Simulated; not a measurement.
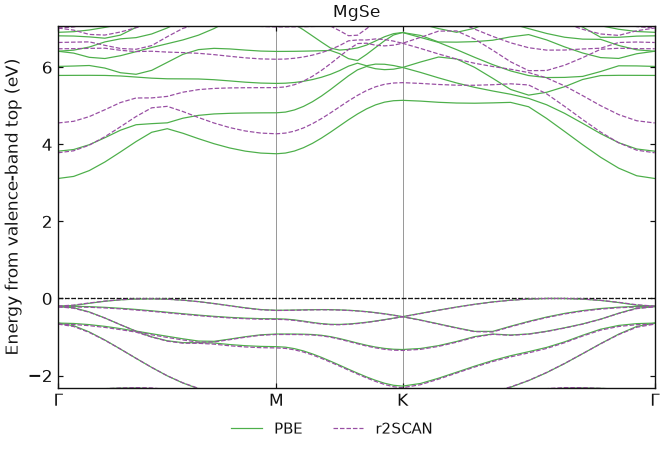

Band structures of MgSe (sheet), 4 atoms in the cell, by two methods on the same cell. Each is counted from its own valence-band top.

How do the methods compare?

PBE gives a gap of 3.11 eV along the path and r2SCAN gives a gap of 3.78 eV along the path. Over the top 3 filled bands the two differ by 0.01 eV on average.

Settings. PBE: DFT PBE, scalar-relativistic, plane waves, PAW, no spin polarisation, 6×6×1 k mesh, 420 eV cutoff, Gaussian smearing of 0.02 eV. r2SCAN: DFT r2SCAN, scalar-relativistic, plane waves, PAW, no spin polarisation, 6×6×1 k mesh, 500 eV cutoff, Gaussian smearing of 0.02 eV.

The structure is an invented one, so it need not be a known or stable phase.

Time and hardware: of two timed runs behind this (inputs of 4 atoms), the shorter needed 2.2 min of wall time and the longer 3.6 min, on one thread of Arm Neoverse N1. The hosts were shared, and the program was a development build.
